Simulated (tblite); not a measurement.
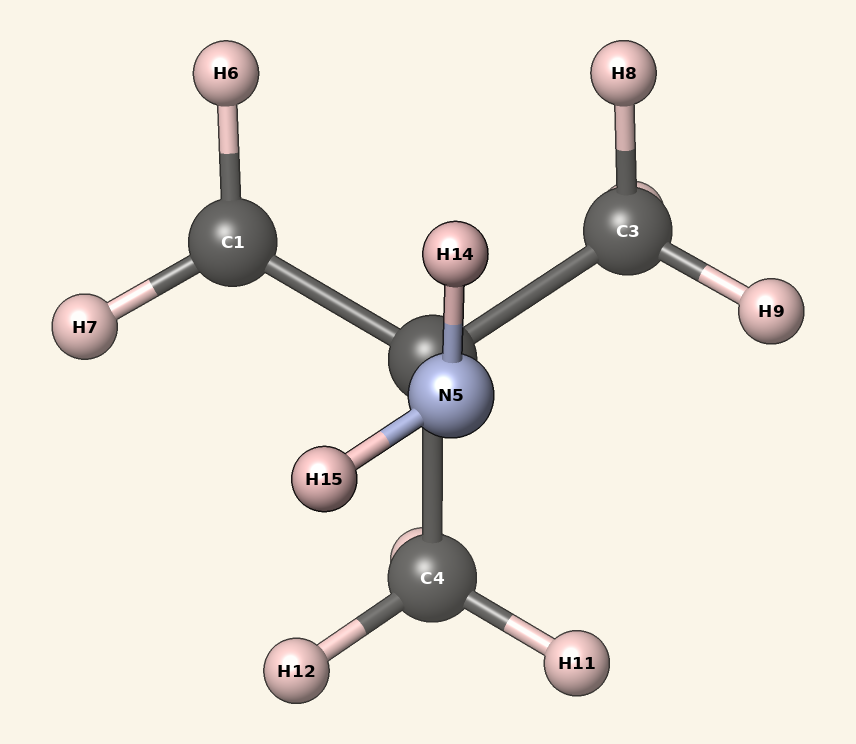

C2 lies behind N5. The molecule seen nearly along the N5–C2 bond, N5 in front. Depth is shown by fading: the farther an atom, the more it takes the colour of the background. State: neutral, doublet. The geometry was computed by an optimisation with GFN2-xTB. A GFN2-xTB frequency run at this geometry shows a minimum.

Question: What is the torsion angle H14–N5–C2–C3? The sign is positive where the front bond must turn clockwise to cover the back bond.

Answer: 60°, synclinal (gauche).

Run time: the GFN2-xTB harmonic vibrations run behind this (15 atoms in its input) took 0.24 s of wall time on one thread of Intel Xeon Platinum 8488C, with a peak memory of 0.18 GiB. The host was shared, so the time is rough.
